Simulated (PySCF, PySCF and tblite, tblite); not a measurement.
# C5H7FO2: telling isomers apart by computed NMR, part 3 of 4

PySCF and tblite. Atoms count from 0. The steps go on from the part before.

## (14) Averages, isomer B: properties at B97-2/pcSseg-1 in acetone

The job: settings as JSON, then the geometry in Å.

```
{"job": {"study": "conf", "smiles": "C/C=C(\\F)C(=O)OC", "search": {"seed": 1233, "n_embed": 90, "ff_keep": 18, "window": 2.5, "nmax": 4, "temps": [250, 298.15, 350], "t_ref": 298.15, "order": 0.001}, "level": {"nmr": {"xc": "B97-2", "basis": "pcSseg-1", "solvent": "acetone"}, "sp": {"xc": "PBE0", "basis": "def2-SVP", "solvent": "acetone"}, "j": {"xc": "B3LYP", "basis": {"default": "6-31G*", "H": "pcJ-1", "F": "pcJ-1"}, "nuclei": ["H", "F", "P", "Si", "B"]}}, "kind": "conf"}, "charge": 0, "multiplicity": 1}
C      2.985788     0.127277    -0.333316
C      1.652643    -0.143894     0.259167
C      0.482974     0.143719    -0.308876
F      0.414111     0.730849    -1.523351
C     -0.822340    -0.148916     0.327190
O     -0.931086    -0.670586     1.410664
O     -1.848050     0.229751    -0.434089
C     -3.141592    -0.011609     0.096334
H      3.558448     0.776192     0.328461
H      2.892452     0.599574    -1.307417
H      3.540539    -0.804744    -0.436390
H      1.611245    -0.612747     1.231321
H     -3.268462     0.520036     1.041788
H     -3.846195     0.352782    -0.646490
H     -3.284891    -1.079695     0.273092
```

Standard output:

```text
conformer  sym    E(xTB)   E(DFT)   G(298.15 K)  weight  dipole/D
    1     Cs      0.000    0.000    0.000   0.6444    0.486
    2     Cs      1.713    0.439    0.352   0.3556    4.364

mean shielding (ppm) by class
class atoms           250 K   298.15 K      350 K
  0 C  0            172.177    172.179     172.18
  1 C  1             56.403     56.358     56.322
  2 C  2             31.246      31.27      31.29
  3 F  3            321.634    321.603    321.577
  4 C  4             19.371     19.398      19.42
  5 O  5            -41.385    -41.721    -41.989
  6 O  6            152.808    153.003     153.16
  7 C  7            131.928    131.919    131.911
  8 H  8,9,10        29.635     29.636     29.636
  9 H  11            25.002     25.001       25.0
 10 H  12,13,14      27.685     27.687     27.688
```

Run time: 2 min. Hardware: 1 thread of Arm Neoverse V1, shared host. This counts the runs that the step sums up.

The search (ETKDG and KDG, MMFF94s, GFN2-xTB) embedded 90 structures, kept 2 distinct ones after the force field and 2 after xTB; 2 were carried on (window 2.5 kcal/mol at the search's own energies). Energies: PBE0/def2-SVP in acetone with D3(BJ).

Conformer by conformer (298 K):

```tsv
no.	group	mirror pair	ΔE xTB	ΔE DFT	ΔG	weight (%)	μ (D)	F3–C2–C4–O6 (°)	O5–C4–O6–C7 (°)	A, B, C (GHz)
1	Cs	no	0.00	0.00	0.00	64.4	0.49	0	0	4.89, 1.20, 0.98
2	Cs	no	1.71	0.44	0.35	35.6	4.36	-180	0	3.93, 1.30, 0.99
```

Energies in kcal/mol. ΔG holds xTB vibrations and rotation, symmetry numbers and mirror pairs.

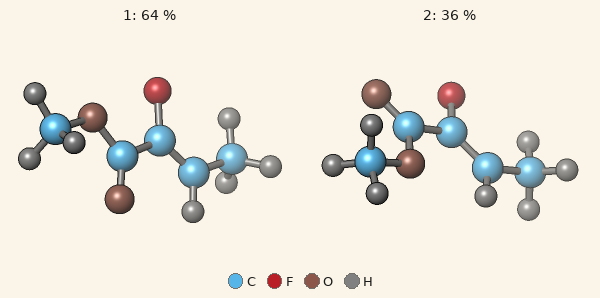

Conformers, most populated first.

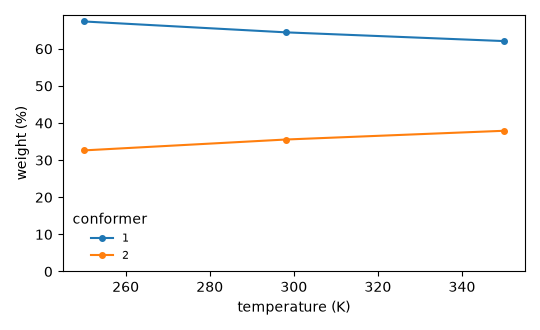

Weights against temperature.

Other ways of weighting, at the same temperature:

```tsv
scheme	1	2	mean μ (D)
DFT free energy	64	36	1.86
DFT energy, symmetry counted	68	32	1.74
DFT energy alone	68	32	1.74
xTB energy, symmetry counted	95	5	0.69
xTB free energy	94	6	0.72
lowest conformer only	100	0	0.49
equal weights	50	50	2.42
```

Shifts against references run at the same level ($^{1}$H TMS 31.80, $^{13}$C TMS 187.1 ppm of shielding), by class of atoms, at 298 K:

```tsv
atoms	environment	no. 1	no. 2	average
C4	ester carbonyl carbon	168.0	167.1	167.7
C2	α carbon of a C=C–C=O unit	156.1	155.2	155.8
C1	β carbon of a C=C–C=O unit	130.2	131.7	130.7
C7	methyl carbon bonded to O	55.0	55.4	55.1
C0	allylic methyl carbon	14.9	14.9	14.9
H11	hydrogen on a β carbon of a C=C–C=O unit	6.79	6.82	6.80
H12, H13, H14	hydrogen on a methyl carbon bonded to O	4.13	4.08	4.11
H8, H9, H10	hydrogen on an allylic methyl carbon	2.17	2.15	2.16
F3	vinylic fluorine	322.0 (σ)	320.9 (σ)	321.6 (σ)
O5	ester carbonyl oxygen	-37.7 (σ)	-49.1 (σ)	-41.7 (σ)
O6	ester alkoxy oxygen	150.6 (σ)	157.3 (σ)	153.0 (σ)
```

Couplings (Hz, B3LYP/pcJ-1+6-31G*; one pair named for each class), from conformers that hold 100 % of the weight:

```tsv
pair	bonds	no. 1	no. 2	average
H8–H9	2	-16.6	-16.6	-16.6
H12–H13	2	-11.8	-11.7	-11.7
F3–H11	3	23.1	22.7	23.0
H8–H11	3	8.2	8.1	8.2
F3–H8	4	4.2	4.1	4.2
```

Effective distances for nuclear Overhauser effects, ⟨r⁻⁶⟩^(−1/6) over all pairs of two classes (Å): H8···H11 2.67.

## (15) Shieldings, isomer B, conformer 1: OLYP/pcSseg-1 in benzene

The job: settings as JSON, then the geometry in Å.

```
{"job": {"xc": "OLYP", "basis": "pcSseg-1", "solvent": "benzene", "scf": {"guess": "atom"}, "kind": "nmr", "pop": false}, "charge": 0, "multiplicity": 1}
C      2.985788     0.127277    -0.333316
C      1.652643    -0.143894     0.259167
C      0.482974     0.143719    -0.308876
F      0.414111     0.730849    -1.523351
C     -0.822340    -0.148916     0.327190
O     -0.931086    -0.670586     1.410664
O     -1.848050     0.229751    -0.434089
C     -3.141592    -0.011609     0.096334
H      3.558448     0.776192     0.328461
H      2.892452     0.599574    -1.307417
H      3.540539    -0.804744    -0.436390
H      1.611245    -0.612747     1.231321
H     -3.268462     0.520036     1.041788
H     -3.846195     0.352782    -0.646490
H     -3.284891    -1.079695     0.273092
```

Standard output:

```text
final grid: 127664 points
cycle   1  E = -444.3694794010  dE =  1.909e+00  |g| = 1.459e+00  |ddm| = 3.755e+00
cycle   2  E = -443.6291013767  dE =  7.404e-01  |g| = 2.271e+00  |ddm| = 3.370e+00
cycle   3  E = -444.7315570658  dE = -1.102e+00  |g| = 7.144e-01  |ddm| = 2.633e+00
cycle   4  E = -444.8371428280  dE = -1.056e-01  |g| = 1.899e-01  |ddm| = 6.816e-01
cycle   5  E = -444.8414148844  dE = -4.272e-03  |g| = 1.179e-01  |ddm| = 1.786e-01
cycle   6  E = -444.8440441584  dE = -2.629e-03  |g| = 2.589e-02  |ddm| = 9.452e-02
cycle   7  E = -444.8441581473  dE = -1.140e-04  |g| = 1.241e-02  |ddm| = 2.666e-02
cycle   8  E = -444.8441944756  dE = -3.633e-05  |g| = 4.115e-03  |ddm| = 1.274e-02
cycle   9  E = -444.8441980135  dE = -3.538e-06  |g| = 1.030e-03  |ddm| = 4.392e-03
cycle  10  E = -444.8441982147  dE = -2.011e-07  |g| = 2.916e-04  |ddm| = 9.303e-04
cycle  11  E = -444.8441982251  dE = -1.040e-08  |g| = 1.634e-04  |ddm| = 3.626e-04
cycle  12  E = -444.8441982304  dE = -5.343e-09  |g| = 1.065e-05  |ddm| = 1.280e-04
cycle  13  E = -444.8441982304  dE = -4.547e-12  |g| = 9.639e-06  |ddm| = 1.950e-05
converged SCF energy = -444.8441982304

GIAO shielding tensors (ppm)
atom      isotropic    diamagn.    paramagn.     s11        s22        s33       span
  0 C      169.088     245.449     -76.360    149.959    177.700    179.606     29.647
  1 C       62.339     257.859    -195.520    -37.913     63.422    161.508    199.422
  2 C       29.858     250.838    -220.980    -51.045     68.614     72.005    123.050
  3 F      296.692     476.653    -179.961    204.089    282.515    403.472    199.383
  4 C       23.129     253.948    -230.819    -61.401     62.865     67.925    129.326
  5 O      -49.377     405.582    -454.959   -280.803   -180.397    313.069    593.872
  6 O      140.263     399.967    -259.704    -36.213    208.086    248.916    285.130
  7 C      129.841     241.205    -111.364     99.806    114.336    175.381     75.574
  8 H       29.857      26.938       2.920     25.781     27.395     36.396     10.615
  9 H       29.241      29.584      -0.344     24.722     29.980     33.019      8.297
 10 H       29.857      26.937       2.919     25.783     27.391     36.396     10.613
 11 H       25.197      34.248      -9.051     22.322     23.743     29.525      7.204
 12 H       27.648      27.927      -0.280     24.065     25.469     33.409      9.343
 13 H       27.759      27.268       0.491     24.146     26.410     32.721      8.575
 14 H       27.642      27.929      -0.286     24.062     25.467     33.397      9.335
```

It took 18 s on 1 thread of Arm Neoverse V1, shared host.

In short: HOMO -6.14 eV, LUMO -1.88 eV; dipole 0.43 D.

## (16) Shieldings, isomer B, conformer 2: OLYP/pcSseg-1 in benzene

The job: settings as JSON, then the geometry in Å.

```
{"job": {"xc": "OLYP", "basis": "pcSseg-1", "solvent": "benzene", "scf": {"guess": "atom"}, "kind": "nmr", "pop": false}, "charge": 0, "multiplicity": 1}
C     -2.801420     0.485918    -0.008025
C     -1.318893     0.396978     0.019208
C     -0.622872    -0.735772    -0.057060
F     -1.250631    -1.925587    -0.167241
C      0.855233    -0.858655    -0.034113
O      1.460436    -1.894762    -0.105190
O      1.443357     0.345033     0.076879
C      2.865205     0.325420     0.109139
H     -3.159542     0.964199     0.903049
H     -3.251483    -0.498827    -0.097158
H     -3.118631     1.103546    -0.847689
H     -0.760901     1.316372     0.106553
H      3.179343     1.361163     0.205357
H      3.216921    -0.264425     0.957834
H      3.259464    -0.112612    -0.809847
```

Standard output:

```text
final grid: 127664 points
cycle   1  E = -444.3720630907  dE =  1.898e+00  |g| = 1.453e+00  |ddm| = 3.768e+00
cycle   2  E = -443.7038473503  dE =  6.682e-01  |g| = 2.192e+00  |ddm| = 3.199e+00
cycle   3  E = -444.7564325020  dE = -1.053e+00  |g| = 6.223e-01  |ddm| = 2.382e+00
cycle   4  E = -444.8367940858  dE = -8.036e-02  |g| = 1.747e-01  |ddm| = 5.999e-01
cycle   5  E = -444.8404972718  dE = -3.703e-03  |g| = 1.124e-01  |ddm| = 1.760e-01
cycle   6  E = -444.8427901508  dE = -2.293e-03  |g| = 2.956e-02  |ddm| = 9.518e-02
cycle   7  E = -444.8429606832  dE = -1.705e-04  |g| = 1.216e-02  |ddm| = 3.045e-02
cycle   8  E = -444.8429952884  dE = -3.461e-05  |g| = 3.687e-03  |ddm| = 1.222e-02
cycle   9  E = -444.8429980117  dE = -2.723e-06  |g| = 9.766e-04  |ddm| = 3.927e-03
cycle  10  E = -444.8429981988  dE = -1.872e-07  |g| = 2.515e-04  |ddm| = 8.895e-04
cycle  11  E = -444.8429982065  dE = -7.652e-09  |g| = 1.407e-04  |ddm| = 3.182e-04
cycle  12  E = -444.8429982103  dE = -3.804e-09  |g| = 1.215e-05  |ddm| = 1.133e-04
cycle  13  E = -444.8429982103  dE = -1.580e-11  |g| = 9.047e-06  |ddm| = 1.991e-05
converged SCF energy = -444.8429982103

GIAO shielding tensors (ppm)
atom      isotropic    diamagn.    paramagn.     s11        s22        s33       span
  0 C      169.228     245.432     -76.204    151.122    177.154    179.408     28.286
  1 C       61.104     258.145    -197.041    -37.309     63.207    157.413    194.722
  2 C       30.526     250.014    -219.488    -47.307     67.539     71.346    118.653
  3 F      292.191     473.310    -181.119    203.146    276.369    397.058    193.912
  4 C       24.129     254.515    -230.387    -65.204     67.437     70.153    135.357
  5 O      -61.836     401.400    -463.235   -325.176   -199.547    339.215    664.391
  6 O      148.310     403.528    -255.218    -24.339    233.319    235.951    260.290
  7 C      129.537     241.336    -111.800     98.868    114.321    175.421     76.552
  8 H       29.897      27.368       2.529     25.792     27.526     36.372     10.580
  9 H       29.199      28.911       0.288     24.616     29.876     33.105      8.489
 10 H       29.896      27.410       2.486     25.790     27.524     36.373     10.583
 11 H       25.262      35.138      -9.876     22.177     23.389     30.220      8.043
 12 H       27.883      28.490      -0.608     24.320     26.481     32.846      8.526
 13 H       27.660      27.907      -0.247     24.083     25.460     33.435      9.352
 14 H       27.670      27.947      -0.276     24.086     25.463     33.461      9.375
```

Run time: 18 s. Hardware: 1 thread of Arm Neoverse V1, shared host.

This run: HOMO -6.18 eV, LUMO -1.90 eV; dipole 3.75 D.

## (17) Boltzmann average, isomer B: properties at OLYP/pcSseg-1 in benzene

The job: settings as JSON, then the geometry in Å.

```
{"job": {"study": "conf", "smiles": "C/C=C(\\F)C(=O)OC", "search": {"seed": 1233, "n_embed": 90, "ff_keep": 18, "window": 2.5, "nmax": 4, "temps": [250, 298.15, 350], "t_ref": 298.15, "order": 0.001}, "level": {"nmr": {"xc": "OLYP", "basis": "pcSseg-1", "solvent": "benzene", "scf": {"guess": "atom"}}, "change": "OLYP/pcSseg-1; solvent benzene; guess atom"}, "kind": "conf"}, "charge": 0, "multiplicity": 1}
C      2.985788     0.127277    -0.333316
C      1.652643    -0.143894     0.259167
C      0.482974     0.143719    -0.308876
F      0.414111     0.730849    -1.523351
C     -0.822340    -0.148916     0.327190
O     -0.931086    -0.670586     1.410664
O     -1.848050     0.229751    -0.434089
C     -3.141592    -0.011609     0.096334
H      3.558448     0.776192     0.328461
H      2.892452     0.599574    -1.307417
H      3.540539    -0.804744    -0.436390
H      1.611245    -0.612747     1.231321
H     -3.268462     0.520036     1.041788
H     -3.846195     0.352782    -0.646490
H     -3.284891    -1.079695     0.273092
```

Standard output:

```text
conformer  sym    E(xTB)   E(DFT)   G(298.15 K)  weight  dipole/D
    1     Cs      0.000    0.000    0.000   0.7072    0.434
    2     Cs      1.713    0.610    0.523   0.2928    3.754

mean shielding (ppm) by class
class atoms           250 K   298.15 K      350 K
  0 C  0            169.124    169.129    169.133
  1 C  1             62.023     61.977     61.939
  2 C  2             30.029     30.054     30.074
  3 F  3            295.541    295.374    295.236
  4 C  4             23.385     23.422     23.453
  5 O  5            -52.563    -53.024    -53.406
  6 O  6            142.321    142.619    142.866
  7 C  7            129.763    129.752    129.743
  8 H  8,9,10        29.655     29.655     29.655
  9 H  11            25.213     25.216     25.218
 10 H  12,13,14      27.697     27.699     27.701
```

Run time: 36 s. Hardware: 1 thread of Arm Neoverse V1, shared host. This counts the runs that the step sums up.

Against the first level, at 298 K (shieldings, ppm; largest changes first):

```tsv
atoms	B97-2/pcSseg-1 in acetone	OLYP/pcSseg-1 in benzene	change
F3	321.6	295.4	-26.2
O5	-41.7	-53.0	-11.3
O6	153.0	142.6	-10.4
C1	56.4	62.0	+5.6
C4	19.4	23.4	+4.0
C0	172.2	169.1	-3.1
C7	131.9	129.8	-2.2
C2	31.3	30.1	-1.2
H11	25.00	25.22	+0.21
H8, H9, H10	29.64	29.66	+0.02
```

Weights: from PBE0/def2-SVP in acetone energies 1: 64 %, 2: 36 %; from OLYP/pcSseg-1 in benzene energies 1: 71 %, 2: 29 % (with a dispersion term where the level has one and the same thermal terms, so they don't follow from the SCF energies alone). Times: 2 min and 36 s.

## (18) Shieldings, isomer B, conformer 1: OLYP/pcSseg-1 in benzene

The job: settings as JSON, then the geometry in Å.

```
{"job": {"xc": "OLYP", "basis": "pcSseg-1", "solvent": "benzene", "scf": {"guess": "atom"}, "grid": 0, "kind": "nmr", "pop": false}, "charge": 0, "multiplicity": 1}
C      2.985788     0.127277    -0.333316
C      1.652643    -0.143894     0.259167
C      0.482974     0.143719    -0.308876
F      0.414111     0.730849    -1.523351
C     -0.822340    -0.148916     0.327190
O     -0.931086    -0.670586     1.410664
O     -1.848050     0.229751    -0.434089
C     -3.141592    -0.011609     0.096334
H      3.558448     0.776192     0.328461
H      2.892452     0.599574    -1.307417
H      3.540539    -0.804744    -0.436390
H      1.611245    -0.612747     1.231321
H     -3.268462     0.520036     1.041788
H     -3.846195     0.352782    -0.646490
H     -3.284891    -1.079695     0.273092
```

Standard output:

```text
final grid: 13032 points
cycle   1  E = -444.2848159039  dE =  1.906e+00  |g| = 1.457e+00  |ddm| = 3.761e+00
cycle   2  E = -443.5702766777  dE =  7.145e-01  |g| = 2.239e+00  |ddm| = 3.301e+00
cycle   3  E = -444.6487248836  dE = -1.078e+00  |g| = 7.112e-01  |ddm| = 2.560e+00
cycle   4  E = -444.7541465897  dE = -1.054e-01  |g| = 1.843e-01  |ddm| = 6.765e-01
cycle   5  E = -444.7583313060  dE = -4.185e-03  |g| = 1.138e-01  |ddm| = 1.753e-01
cycle   6  E = -444.7607748448  dE = -2.444e-03  |g| = 2.653e-02  |ddm| = 9.164e-02
cycle   7  E = -444.7608960373  dE = -1.212e-04  |g| = 1.229e-02  |ddm| = 2.670e-02
cycle   8  E = -444.7609307358  dE = -3.470e-05  |g| = 4.243e-03  |ddm| = 1.261e-02
cycle   9  E = -444.7609345076  dE = -3.772e-06  |g| = 1.061e-03  |ddm| = 4.523e-03
cycle  10  E = -444.7609347274  dE = -2.198e-07  |g| = 2.791e-04  |ddm| = 9.507e-04
cycle  11  E = -444.7609347372  dE = -9.814e-09  |g| = 1.554e-04  |ddm| = 3.417e-04
cycle  12  E = -444.7609347419  dE = -4.660e-09  |g| = 1.053e-05  |ddm| = 1.191e-04
cycle  13  E = -444.7609347419  dE = -5.230e-12  |g| = 9.611e-06  |ddm| = 1.939e-05
converged SCF energy = -444.7609347419

GIAO shielding tensors (ppm)
atom      isotropic    diamagn.    paramagn.     s11        s22        s33       span
  0 C      169.527     245.712     -76.185    150.494    178.038    180.049     29.555
  1 C       62.729     258.078    -195.349    -37.438     63.595    162.031    199.469
  2 C       30.505     251.106    -220.601    -50.432     69.289     72.658    123.091
  3 F      295.673     476.855    -181.182    202.582    282.673    401.764    199.182
  4 C       23.973     254.032    -230.059    -60.395     63.400     68.913    129.307
  5 O      -49.411     405.295    -454.705   -280.868   -180.946    313.583    594.451
  6 O      140.082     399.934    -259.852    -35.504    206.705    249.046    284.550
  7 C      130.641     241.493    -110.852    100.681    115.172    176.071     75.389
  8 H       29.833      26.877       2.956     25.760     27.373     36.366     10.606
  9 H       29.219      29.569      -0.350     24.697     29.969     32.991      8.294
 10 H       29.822      26.868       2.954     25.753     27.363     36.350     10.597
 11 H       25.145      34.189      -9.045     22.277     23.683     29.474      7.197
 12 H       27.633      27.884      -0.251     24.043     25.456     33.399      9.355
 13 H       27.745      27.221       0.523     24.117     26.398     32.719      8.602
 14 H       27.626      27.889      -0.263     24.037     25.461     33.381      9.344
```

Run time: 7.5 s. Hardware: 1 thread of Arm Neoverse V1, shared host.

This run: HOMO -6.13 eV, LUMO -1.87 eV; dipole 0.43 D.

The input is unsound on purpose (integration grid far too coarse), so these values are not to be used.

## (19) Shieldings, isomer B, conformer 2: OLYP/pcSseg-1 in benzene

The job: settings as JSON, then the geometry in Å.

```
{"job": {"xc": "OLYP", "basis": "pcSseg-1", "solvent": "benzene", "scf": {"guess": "atom"}, "grid": 0, "kind": "nmr", "pop": false}, "charge": 0, "multiplicity": 1}
C     -2.801420     0.485918    -0.008025
C     -1.318893     0.396978     0.019208
C     -0.622872    -0.735772    -0.057060
F     -1.250631    -1.925587    -0.167241
C      0.855233    -0.858655    -0.034113
O      1.460436    -1.894762    -0.105190
O      1.443357     0.345033     0.076879
C      2.865205     0.325420     0.109139
H     -3.159542     0.964199     0.903049
H     -3.251483    -0.498827    -0.097158
H     -3.118631     1.103546    -0.847689
H     -0.760901     1.316372     0.106553
H      3.179343     1.361163     0.205357
H      3.216921    -0.264425     0.957834
H      3.259464    -0.112612    -0.809847
```

Standard output:

```text
final grid: 13032 points
cycle   1  E = -444.2871419488  dE =  1.894e+00  |g| = 1.451e+00  |ddm| = 3.771e+00
cycle   2  E = -443.6392458055  dE =  6.479e-01  |g| = 2.164e+00  |ddm| = 3.144e+00
cycle   3  E = -444.6726523177  dE = -1.033e+00  |g| = 6.223e-01  |ddm| = 2.328e+00
cycle   4  E = -444.7537315430  dE = -8.108e-02  |g| = 1.699e-01  |ddm| = 5.978e-01
cycle   5  E = -444.7574622310  dE = -3.731e-03  |g| = 1.069e-01  |ddm| = 1.716e-01
cycle   6  E = -444.7595179247  dE = -2.056e-03  |g| = 3.019e-02  |ddm| = 9.084e-02
cycle   7  E = -444.7596938396  dE = -1.759e-04  |g| = 1.213e-02  |ddm| = 3.043e-02
cycle   8  E = -444.7597274649  dE = -3.363e-05  |g| = 3.867e-03  |ddm| = 1.215e-02
cycle   9  E = -444.7597304784  dE = -3.014e-06  |g| = 1.013e-03  |ddm| = 4.090e-03
cycle  10  E = -444.7597306853  dE = -2.068e-07  |g| = 2.352e-04  |ddm| = 9.180e-04
cycle  11  E = -444.7597306919  dE = -6.620e-09  |g| = 1.366e-04  |ddm| = 2.992e-04
cycle  12  E = -444.7597306954  dE = -3.454e-09  |g| = 1.209e-05  |ddm| = 1.081e-04
cycle  13  E = -444.7597306954  dE = -1.694e-11  |g| = 8.992e-06  |ddm| = 1.970e-05
converged SCF energy = -444.7597306954

GIAO shielding tensors (ppm)
atom      isotropic    diamagn.    paramagn.     s11        s22        s33       span
  0 C      169.689     245.648     -75.959    151.485    177.656    179.925     28.440
  1 C       61.513     258.544    -197.031    -36.731     63.248    158.023    194.754
  2 C       31.134     250.180    -219.047    -46.665     68.097     71.969    118.634
  3 F      291.264     473.521    -182.257    201.530    276.177    396.084    194.553
  4 C       24.885     254.476    -229.592    -64.274     68.394     70.535    134.809
  5 O      -62.369     401.130    -463.499   -326.385   -200.537    339.816    666.201
  6 O      147.898     403.436    -255.539    -24.060    233.361    234.392    258.452
  7 C      130.198     241.626    -111.428     99.773    114.999    175.822     76.049
  8 H       29.869      27.320       2.549     25.764     27.497     36.347     10.583
  9 H       29.171      28.869       0.303     24.591     29.854     33.070      8.479
 10 H       29.863      27.366       2.496     25.761     27.499     36.329     10.568
 11 H       25.215      35.135      -9.920     22.143     23.319     30.182      8.039
 12 H       27.876      28.459      -0.583     24.298     26.485     32.847      8.549
 13 H       27.654      27.880      -0.226     24.080     25.462     33.419      9.338
 14 H       27.669      27.928      -0.258     24.084     25.469     33.454      9.370
```

Run time: 7.5 s. Hardware: 1 thread of Arm Neoverse V1, shared host.

Key values: HOMO -6.17 eV, LUMO -1.90 eV; dipole 3.77 D.

The input is unsound on purpose (integration grid far too coarse), so these values are not to be used.

(Part 3 of 4 ends here.)
